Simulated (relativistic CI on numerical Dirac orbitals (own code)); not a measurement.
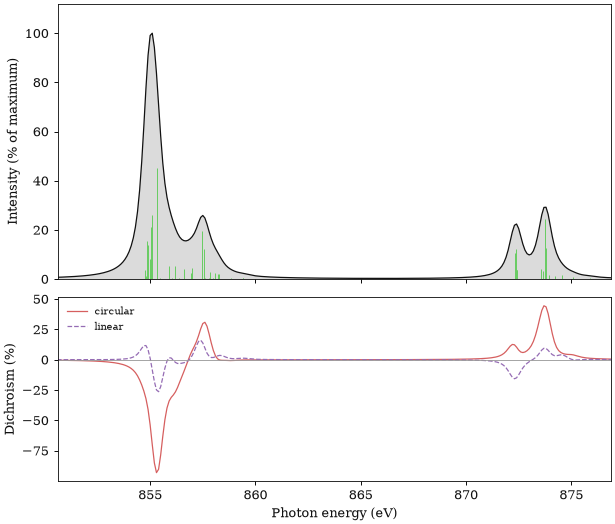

Computed core-level spectrum (absorption) of an ion of charge +2 in a field of D4h symmetry with 10Dq = 16,800, Ds = −1,240, Dt = 1,120 cm⁻¹. Sticks are the strongest transitions, on a scale of their own. Multiplet model: relativistic Dirac–Coulomb–Breit theory, one configuration a step, Slater integrals scaled by 0.9, 300 K, Voigt broadening (Lorentzian 0.6 eV, Gaussian 0.3 eV full widths), computed with a radial Dirac CI code. Dichroism is for the ground state at zero temperature, magnetised by an exchange field of 10 meV on Sz (linear: z less the mean of x and y).

Q: Identify the element and the shell or line.

A: L₂,₃ X-ray absorption of Ni²⁺ (nickel, Z = 28), initial configuration [Ar] 3d⁸. The main maxima lie at 855.1 eV (100), 857.5 eV (26), 872.4 eV (22) and 873.8 eV (29), heights in % of the largest; the centroid is at 860.0 eV. The lower edge holds 0.75 of the intensity (branching ratio, edges parted at 866 eV), and the core spin-orbit splitting of the orbitals is 18.1 eV. The ground state has S = 1.00. The circular dichroism (Δm = −1 less Δm = +1) is largest at 855.3 eV, −93 % of the isotropic maximum; its integrals over the lower and upper edge are −0.127 and 0.085 of the sum over the three polarisations. The magnetised ground state has ⟨Lz⟩ = −0.15 and ⟨Sz⟩ = −0.99.

Known limits: free-ion energies, so absolute edge positions are off by a few eV from solids.
